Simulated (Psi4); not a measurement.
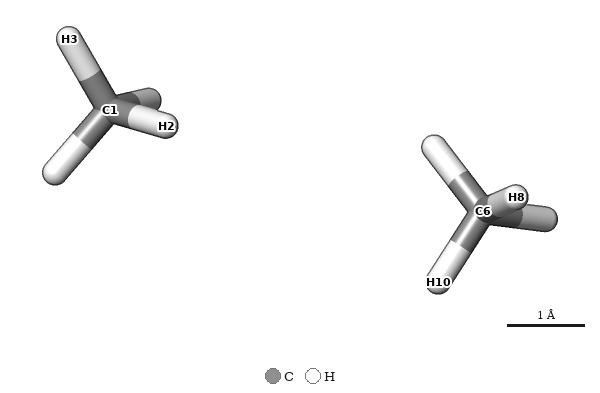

*The structure (stick view, seen at a tilt; atoms are numbered from 1 in the order of the input).*

# Run report: C₂H₈, interaction calculation (part 1 of 3)

System: C₂H₈.
Method: SAPT(DFT)/6-31+G*, RHF (Psi4 1.11).

Output:
```
,

    h
    h
    h

    -----------------------------------------------------------------------

    Memory:     1.5 GiB
    Threads:    1
                ecpint, einsums, f̶o̶r̶t̶e̶, gauxc, gcp, g̶d̶m̶a̶, geometric, g̶p̶u̶_̶d̶f̶c̶c̶,
                i̶n̶t̶e̶g̶r̶a̶t̶o̶r̶x̶x̶, i̶p̶i̶, libefp, m̶d̶i̶, m̶p̶2̶d̶, m̶r̶c̶c̶, ooo,
                o̶p̶e̶n̶f̶e̶r̶m̶i̶o̶n̶p̶s̶i̶4̶, pcmsolver, p̶s̶i̶4̶f̶o̶c̶k̶c̶i̶, p̶s̶i̶x̶a̶s̶,
                p̶y̶e̶i̶n̶s̶u̶m̶s̶, r̶e̶s̶p̶, s̶i̶m̶i̶n̶t̶, s̶n̶s̶m̶p̶2̶,
                v̶2̶r̶d̶m̶_̶c̶a̶s̶s̶c̶f̶

         ---------------------------------------------------------
                            SAPT(DFT) Procedure

         ---------------------------------------------------------

Warning! The default value of SAPT_DFT_EXCH_DISP_SCALE_SCHEME has changed from DISP to FIXED. Please be careful comparing results with earlier versions.

  ==> Algorithm <==

   SAPT DFT Functional             PBE0
   Monomer A GRAC Shift        0.136000
   Monomer B GRAC Shift        0.170000
   Delta HF                        True
   JK Algorithm                      DF

   Required computations:
     HF   (Dimer)
     HF   (Monomer A)
     HF   (Monomer B)
     DFT  (Monomer A)
     DFT  (Monomer B)

   => Loading Basis Set <=

    Name: 6-31+G*
    Role: ORBITAL
    Keyword: BASIS

         ---------------------------------------------------------
                         SAPT(DFT): delta HF Dimer
         ---------------------------------------------------------
                                   SCF
                              RHF Reference
                        1 Threads,   1525 MiB Core
         ---------------------------------------------------------

  ==> Geometry <==

    Molecular point group: c1
    Full point group: C1

    Geometry (in Angstrom), charge = 0, multiplicity = 1:

       Center              X                  Y                   Z               Mass
    ------------   -----------------  -----------------  -----------------  -----------------
         C           -0.000020000000     0.000020000000    -0.000020000000    12.000000000000
         H            0.158980000000    -0.243180000000     1.050180000000     1.007825032230
         H           -1.006720000000     0.395220000000    -0.132920000000     1.007825032230
         H            0.119680000000    -0.899480000000    -0.603320000000     1.007825032230
         H            0.728080000000     0.747420000000    -0.313920000000     1.007825032230
         C            3.063710000000     0.326130000000     4.188980000000    12.000000000000
         H            2.318440000000     0.859720000000     3.599740000000     1.007825032230
         H            2.685820000000     0.172430000000     5.199370000000     1.007825032230
         H            3.981810000000     0.911640000000     4.229680000000     1.007825032230
         H            3.268740000000    -0.639170000000     3.727000000000     1.007825032230

  Running in c1 symmetry.

  Rotational constants: A =      2.64149  B =      0.03832  C =      0.03832 [cm^-1]
  Rotational constants: A =  79189.74661  B =   1148.92631  C =   1148.92528 [MHz]
  Nuclear repulsion =   37.065508406813926

  Charge       = 0
  Multiplicity = 1
  Electrons    = 20
  Nalpha       = 10
  Nbeta        = 10

  ==> Algorithm <==

  SCF Algorithm Type is DF.
  DIIS enabled.
  MOM disabled.
  Fractional occupation disabled.
  Guess Type is SAD.
  Energy threshold   = 1.00e-08
  Density threshold  = 1.00e-08
  Integral threshold = 1.00e-12

  ==> Primary Basis <==

  Basis Set: 6-31+G*
    Blend: 6-31+G*
    Number of shells: 32
    Number of basis functions: 54
    Number of Cartesian functions: 54
    Spherical Harmonics?: false
    Max angular momentum: 2

   => Loading Basis Set <=

    Name: (6-31+G* AUX)
    Role: JKFIT
    Keyword: DF_BASIS_SCF

  ==> Integral Setup <==

  DFHelper Memory: AOs need 0.010 GiB; user supplied 1.118 GiB.
  SCF_SUBTYPE=INCORE selected. In-core MEM_DF algorithm will be used.
  Using in-core AOs.

  ==> MemDFJK: Density-Fitted J/K Matrices <==

    J tasked:                   Yes
    K tasked:                   Yes
    wK tasked:                   No
    Memory [MiB]:              1144
    Algorithm:                 Core
    Schwarz Cutoff:           1E-12
    Mask sparsity (%):      11.1797
    Fitting Condition:        1E-10

   => Auxiliary Basis Set <=

  Basis Set: (6-31+G* AUX)
    Blend: HEAVY-AUG-CC-PVDZ-JKFIT
    Number of shells: 128
    Number of basis functions: 402
    Number of Cartesian functions: 402
    Spherical Harmonics?: false
    Max angular momentum: 3

  Minimum eigenvalue in the overlap matrix is 1.1984428091E-02.
  Reciprocal condition number of the overlap matrix is 1.9273325406E-03.
    Using symmetric orthogonalization.

  ==> Pre-Iterations <==

  SCF Guess: Superposition of Atomic Densities via on-the-fly atomic UHF (no occupation information).

   -------------------------
    Irrep   Nso     Nmo
   -------------------------
     A         54      54
   -------------------------
    Total      54      54
   -------------------------

  ==> Iterations <==

                           Total Energy        Delta E     RMS |[F,P]|

   @DF-RHF iter SAD:   -79.28188014924345   -7.92819e+01   0.00000e+00
   @DF-RHF iter   1:   -80.29158918896155   -1.00971e+00   7.68301e-03 ADIIS/DIIS
   @DF-RHF iter   2:   -80.37607805576454   -8.44889e-02   3.12841e-03 ADIIS/DIIS
   @DF-RHF iter   3:   -80.39036881512217   -1.42908e-02   4.79607e-04 ADIIS/DIIS
   @DF-RHF iter   4:   -80.39118387525835   -8.15060e-04   5.67718e-05 DIIS
   @DF-RHF iter   5:   -80.39119502888089   -1.11536e-05   2.81569e-06 DIIS
   @DF-RHF iter   6:   -80.39119505504011   -2.61592e-08   1.73370e-07 DIIS
   @DF-RHF iter   7:   -80.39119505512060   -8.04903e-11   1.57916e-08 DIIS
   @DF-RHF iter   8:   -80.39119505512150   -8.95284e-13   2.73677e-09 DIIS
  Energy and wave function converged.

  ==> Post-Iterations <==

    Orbital Energies [Eh]
    ---------------------

    Doubly Occupied:

       1A    -11.209845     2A    -11.209800     3A     -0.944350
       4A     -0.944067     5A     -0.547860     6A     -0.546492
       7A     -0.546471     8A     -0.546343     9A     -0.546273
      10A     -0.544941

    Virtual:

      11A      0.082065    12A      0.101172    13A      0.110724
      14A      0.111635    15A      0.126943    16A      0.136453
      17A      0.137833    18A      0.182996    19A      0.321181
      20A      0.330577    21A      0.332109    22A      0.336413
      23A      0.336815    24A      0.356935    25A      0.417828
      26A      0.428334    27A      0.851770    28A      0.852486
      29A      0.862119    30A      0.864840    31A      0.869795
      32A      0.882228    33A      1.188276    34A      1.201286
      35A      1.203801    36A      1.214750    37A      1.215673
      38A      1.229139    39A      1.307986    40A      1.327416
      41A      1.379295    42A      1.391385    43A      1.940424
      44A      1.940474    45A      1.940696    46A      1.941548
      47A      2.615151    48A      2.615586    49A      2.618362
      50A      2.618645    51A      2.620251    52A      2.623315
      53A      4.631801    54A      4.638478

    Final Occupation by Irrep:
              A
    DOCC [    10 ]
    NA   [    10 ]
    NB   [    10 ]

  @DF-RHF Final Energy:   -80.39119505512150

   => Energetics <=

    Nuclear Repulsion Energy =             37.0655084068139260
    One-Electron Energy =                -179.7405254705728055
    Two-Electron Energy =                  62.2838220086373724
    Total Energy =                        -80.3911950551215000

Computation Completed

Properties will be evaluated at   0.000000,   0.000000,   0.000000 [a0]

Properties computed using the SCF density matrix

 Multipole Moments:

 ------------------------------------------------------------------------------------
     Multipole            Electronic (a.u.)      Nuclear  (a.u.)        Total (a.u.)
 ------------------------------------------------------------------------------------

 L = 1.  Multiply by 2.5417464519 to convert [e a0] to [Debye]
 Dipole X            :        -57.8947986           57.8954826            0.0006840
 Dipole Y            :         -6.1635227            6.1633418           -0.0001810
 Dipole Z            :        -79.1598171           79.1598148           -0.0000023
 Magnitude           :                                                    0.0007075

 ------------------------------------------------------------------------------------

	total time  =          1 seconds =       0.02 minutes

   => Loading Basis Set <=

    Name: 6-31+G*
    Role: ORBITAL
    Keyword: BASIS

         ---------------------------------------------------------
                       SAPT(DFT): delta HF Monomer A
         ---------------------------------------------------------
                                   SCF
                              RHF Reference
                        1 Threads,   1525 MiB Core
         ---------------------------------------------------------

  ==> Geometry <==

    Molecular point group: c1
    Full point group: C1

    Geometry (in Angstrom), charge = 0, multiplicity = 1:

       Center              X                  Y                   Z               Mass
    ------------   -----------------  -----------------  -----------------  -----------------
         C           -0.000020000000     0.000020000000    -0.000020000000    12.000000000000
         H            0.158980000000    -0.243180000000     1.050180000000     1.007825032230
         H           -1.006720000000     0.395220000000    -0.132920000000     1.007825032230
         H            0.119680000000    -0.899480000000    -0.603320000000     1.007825032230
         H            0.728080000000     0.747420000000    -0.313920000000     1.007825032230
      Gh(C)           3.063710000000     0.326130000000     4.188980000000    12.000000000000
      Gh(H)           2.318440000000     0.859720000000     3.599740000000     1.007825032230
      Gh(H)           2.685820000000     0.172430000000     5.199370000000     1.007825032230
      Gh(H)           3.981810000000     0.911640000000     4.229680000000     1.007825032230
      Gh(H)           3.268740000000    -0.639170000000     3.727000000000     1.007825032230

  Running in c1 symmetry.

  Rotational constants: A =      2.64149  B =      0.03832  C =      0.03832 [cm^-1]
  Rotational constants: A =  79189.74661  B =   1148.92631  C =   1148.92528 [MHz]
  Nuclear repulsion =   13.439764271567618

  Charge       = 0
  Multiplicity = 1
  Electrons    = 10
  Nalpha       = 5
  Nbeta        = 5

   => Loading Basis Set <=

    Name: (6-31+G* AUX)
    Role: JKFIT
    Keyword: DF_BASIS_SCF

  Using user-supplied JK object.

Re-using passed JK object instead of rebuilding
  ==> Integral Setup <==

  Minimum eigenvalue in the overlap matrix is 1.1984428091E-02.
  Reciprocal condition number of the overlap matrix is 1.9273325406E-03.
    Using symmetric orthogonalization.

  ==> Iterations <==

                           Total Energy        Delta E     RMS |[F,P]|

   @DF-RHF iter SAD:   -39.64033094161974   -3.96403e+01   0.00000e+00
   @DF-RHF iter   1:   -40.14576325314010   -5.05432e-01   5.43523e-03 ADIIS/DIIS
   @DF-RHF iter   2:   -40.18803261135733   -4.22694e-02   2.21448e-03 ADIIS/DIIS
   @DF-RHF iter   3:   -40.19519104290936   -7.15843e-03   3.38354e-04 ADIIS/DIIS
   @DF-RHF iter   4:   -40.19559848845886   -4.07446e-04   4.00605e-05 DIIS
   @DF-RHF iter   5:   -40.19560403403958   -5.54558e-06   1.98180e-06 DIIS
   @DF-RHF iter   6:   -40.19560404706417   -1.30246e-08   1.20305e-07 DIIS
   @DF-RHF iter   7:   -40.19560404710214   -3.79785e-11   9.65689e-09 DIIS
  Energy and wave function converged.

  ==> Post-Iterations <==

    Final Occupation by Irrep:
              A
    DOCC [     5 ]
    NA   [     5 ]
    NB   [     5 ]

  @DF-RHF Final Energy:   -40.19560404710214

   => Energetics <=

    Nuclear Repulsion Energy =             13.4397642715676184
    One-Electron Energy =                 -79.6844528686458347
    Two-Electron Energy =                  26.0490845499760653
    Total Energy =                        -40.1956040471021439

Computation Completed

Properties will be evaluated at   0.000000,   0.000000,   0.000000 [a0]

Properties computed using the SCF density matrix

 Multipole Moments:

 ------------------------------------------------------------------------------------
     Multipole            Electronic (a.u.)      Nuclear  (a.u.)        Total (a.u.)
 ------------------------------------------------------------------------------------

 L = 1.  Multiply by 2.5417464519 to convert [e a0] to [Debye]
 Dipole X            :         -0.0007501           -0.0001890           -0.0009391
 Dipole Y            :         -0.0003817            0.0001890           -0.0001927
 Dipole Z            :         -0.0009206           -0.0001890           -0.0011095
 Magnitude           :                                                    0.0014663

 ------------------------------------------------------------------------------------

	total time  =          0 seconds =       0.00 minutes

   => Loading Basis Set <=

    Name: 6-31+G*
    Role: ORBITAL
    Keyword: BASIS

         ---------------------------------------------------------
                       SAPT(DFT): delta HF Monomer B
         ---------------------------------------------------------
                                   SCF
                              RHF Reference
                        1 Threads,   1525 MiB Core
         ---------------------------------------------------------

  ==> Geometry <==

    Molecular point group: c1
    Full point group: C1

    Geometry (in Angstrom), charge = 0, multiplicity = 1:

       Center              X                  Y                   Z               Mass
    ------------   -----------------  -----------------  -----------------  -----------------
      Gh(C)          -0.000020000000     0.000020000000    -0.000020000000    12.000000000000
      Gh(H)           0.158980000000    -0.243180000000     1.050180000000     1.007825032230
      Gh(H)          -1.006720000000     0.395220000000    -0.132920000000     1.007825032230
      Gh(H)           0.119680000000    -0.899480000000    -0.603320000000     1.007825032230
      Gh(H)           0.728080000000     0.747420000000    -0.313920000000     1.007825032230
         C            3.063710000000     0.326130000000     4.188980000000    12.000000000000
         H            2.318440000000     0.859720000000     3.599740000000     1.007825032230
         H            2.685820000000     0.172430000000     5.199370000000     1.007825032230
         H            3.981810000000     0.911640000000     4.229680000000     1.007825032230
         H            3.268740000000    -0.639170000000     3.727000000000     1.007825032230

  Running in c1 symmetry.

  Rotational constants: A =      2.64149  B =      0.03832  C =      0.03832 [cm^-1]
  Rotational constants: A =  79189.74661  B =   1148.92631  C =   1148.92528 [MHz]
  Nuclear repulsion =   13.439752279310984

  Charge       = 0
  Multiplicity = 1
  Electrons    = 10
  Nalpha       = 5
  Nbeta        = 5

  ==> Iterations <==

                           Total Energy        Delta E     RMS |[F,P]|

   @DF-RHF iter SAD:   -39.64032901545223   -3.96403e+01   0.00000e+00
   @DF-RHF iter   1:   -40.14576314877052   -5.05434e-01   5.43519e-03 ADIIS/DIIS
   @DF-RHF iter   2:   -40.18803293222019   -4.22698e-02   2.21445e-03 ADIIS/DIIS
   @DF-RHF iter   3:   -40.19519151797424   -7.15859e-03   3.38366e-04 ADIIS/DIIS
   @DF-RHF iter   4:   -40.19559901141536   -4.07493e-04   4.00587e-05 DIIS
   @DF-RHF iter   5:   -40.19560455528979   -5.54387e-06   1.97788e-06 DIIS
   @DF-RHF iter   6:   -40.19560456822058   -1.29308e-08   1.19576e-07 DIIS
   @DF-RHF iter   7:   -40.19560456825782   -3.72395e-11   9.57744e-09 DIIS
  Energy and wave function converged.

  ==> Post-Iterations <==

    Final Occupation by Irrep:
              A
    DOCC [     5 ]
    NA   [     5 ]
    NB   [     5 ]

  @DF-RHF Final Energy:   -40.19560456825782

   => Energetics <=

    Nuclear Repulsion Energy =             13.4397522793109836
    One-Electron Energy =                 -79.6844509854185503
    Two-Electron Energy =                  26.0490941378497460
    Total Energy =                        -40.1956045682578207

Computation Completed

Properties will be evaluated at   0.000000,   0.000000,   0.000000 [a0]

Properties computed using the SCF density matrix

 Multipole Moments:

 ------------------------------------------------------------------------------------
     Multipole            Electronic (a.u.)      Nuclear  (a.u.)        Total (a.u.)
 ------------------------------------------------------------------------------------

 L = 1.  Multiply by 2.5417464519 to convert [e a0] to [Debye]
 Dipole X            :        -57.8947991           57.8956716            0.0008725
 Dipole Y            :         -6.1629095            6.1631528            0.0002432
 Dipole Z            :        -79.1587456           79.1600038            0.0012582
 Magnitude           :                                                    0.0015504

 ------------------------------------------------------------------------------------

	total time  =          0 seconds =       0.00 minutes

         ---------------------------------------------------------
                        SAPT(DFT): delta HF Segment

         ---------------------------------------------------------

  ==> Preparing SAPT Data Cache <==

   => Auxiliary Basis Set <=

  Basis Set: (6-31+G* AUX)
    Blend: HEAVY-AUG-CC-PVDZ-JKFIT
    Number of shells: 128
    Number of basis functions: 402
    Number of Cartesian functions: 402
    Spherical Harmonics?: false
    Max angular momentum: 3

  ==> E10 Electostatics <==

    Elst10,r                         -0.01106610 [mEh]
```

The Psi4 run behind this (10 atoms in its input) took 21 s (wall time) on one thread of AMD EPYC 7B13 (Zen 3). The host was shared, so the time is rough.
